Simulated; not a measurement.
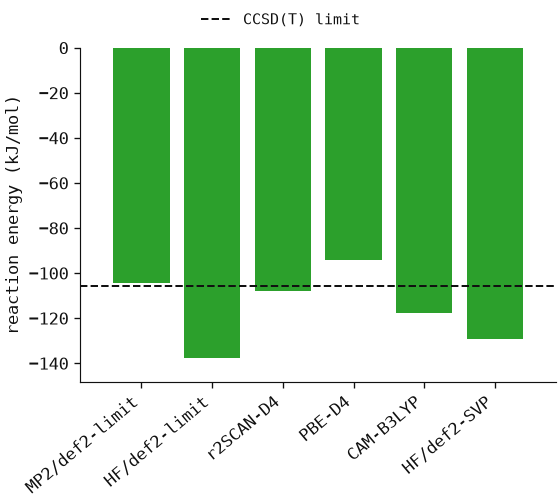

Electronic reaction energy of CH₇SbSi ([SiH3][CH2][SbH2]) + AlNH₄SO ([NH2][Al]([OH])[SH]) → AlSiNH₆SO ([NH2][Al]([SH])[O][SiH3]) + CH₅Sb ([CH3][SbH2]) (SMILES in brackets) at several levels (functionals in def2-TZVPP unless a basis is named), isolated molecules at PBE0-D4 triple-zeta geometries, minima by their frequencies, no zero-point or thermal terms. The line is frozen-core CCSD(T) at the basis limit (MP2 extrapolated from triple and quadruple zeta, plus CCSD(T) less MP2 in a smaller set). No dispersion term is added to CAM-B3LYP. The distance of HF/def2-SVP to the limit includes basis error. Core potentials past Kr.

Q: What do zero-point energy and temperature add?

A: Zero-point change 2.9 kJ/mol; at 298.15 K and 1 bar the CCSD(T) limit plus thermal terms gives an enthalpy of reaction of −102.2 and a free energy of −105.8 kJ/mol (harmonic PBE0-D4 modes, ideal gas).

Q: Give the values.

A:
```
         level  kJ/mol  less CCSD(T) limit
MP2/def2-limit  −104.3                 1.3
 HF/def2-limit  −137.5               −31.9
     r2SCAN-D4  −107.8                −2.2
        PBE-D4   −94.3                11.3
     CAM-B3LYP  −117.8               −12.2
   HF/def2-SVP  −129.4               −23.8
 CCSD(T) limit  −105.6                 0.0
```

Known limits of this run: outer-core shells are correlated without core-valence functions, which makes the correlated values less sure; spin-orbit coupling is left out, and with Sb it can shift these values; one conformer of each flexible molecule.
